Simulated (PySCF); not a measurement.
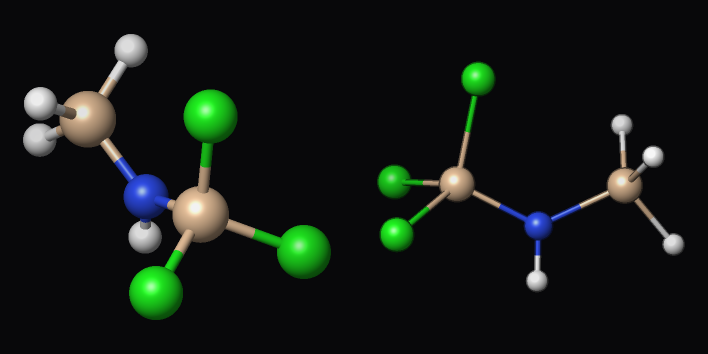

Both panels show the same species. Colours: silicon light orange, chlorine green, nitrogen blue, hydrogen white.

The computed structure is the end point of a PBE0-D3(BJ)/def2-SVP optimisation. No frequency run is at hand to confirm it as a minimum.

What does the picture show?

The molecule is Cl₃H₄NSi₂. Its SMILES string is `[SiH3]N[Si](Cl)(Cl)Cl`. It has no ring. Among its groups: Si–H bond, Si–N bond. The point group is C1. Coordination: 2 Si tetrahedral; 1 N trigonal planar.

The PBE0-D3(BJ)/def2-SVP geometry optimisation behind this (10 atoms in its input) needed 79 s on one thread of Arm Neoverse V1, with a peak memory of 0.49 GiB. The host was shared, so the time is rough.
